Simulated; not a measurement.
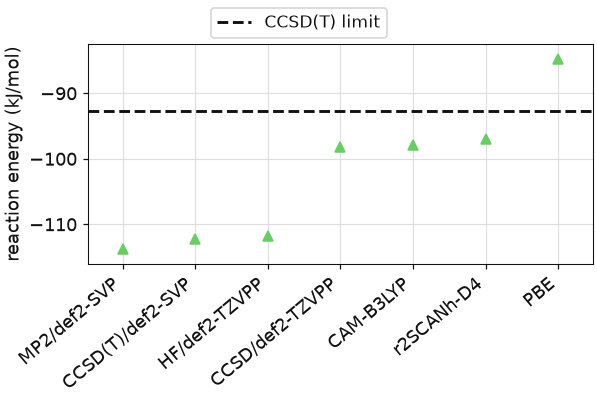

Electronic reaction energy of CH₆GaN ([CH3][GaH][NH2]) + SiH₄O (O[SiH3]) → GaSiNH₆O ([NH2][GaH][O][SiH3]) + CH₄ (C) (SMILES in brackets) at several levels (functionals in def2-TZVPP unless a basis is named), isolated molecules at PBE0-D4 triple-zeta geometries, minima by their frequencies, no zero-point or thermal terms. The line is frozen-core CCSD(T) at the basis limit (MP2 extrapolated from triple and quadruple zeta, plus CCSD(T) less MP2 in a smaller set). No dispersion term is added to CAM-B3LYP and PBE. The distance of MP2/def2-SVP, CCSD(T)/def2-SVP and CCSD/def2-TZVPP to the limit includes basis error. The limit lies 4.6 kJ/mol from CCSD(T)/def2-TZVPP, so the line itself is uncertain by a part of that.

Question: What do zero-point energy and temperature add?

Answer: Zero-point change −0.3 kJ/mol; at 298.15 K and 1 bar the CCSD(T) limit plus thermal terms gives an enthalpy of reaction of −90.7 and a free energy of −85.6 kJ/mol (harmonic PBE0-D4 modes, ideal gas).

Question: Give the values.

Answer:
```
           level  kJ/mol  less CCSD(T) limit
    MP2/def2-SVP  −113.8               −21.1
CCSD(T)/def2-SVP  −112.3               −19.6
   HF/def2-TZVPP  −111.8               −19.0
 CCSD/def2-TZVPP   −98.2                −5.5
       CAM-B3LYP   −97.9                −5.2
      r2SCANh-D4   −97.0                −4.3
             PBE   −84.7                 8.0
   CCSD(T) limit   −92.7                 0.0
```

Note: no scalar relativity up to krypton; outer-core shells are correlated without core-valence functions, which makes the correlated values less sure; one conformer of each flexible molecule.
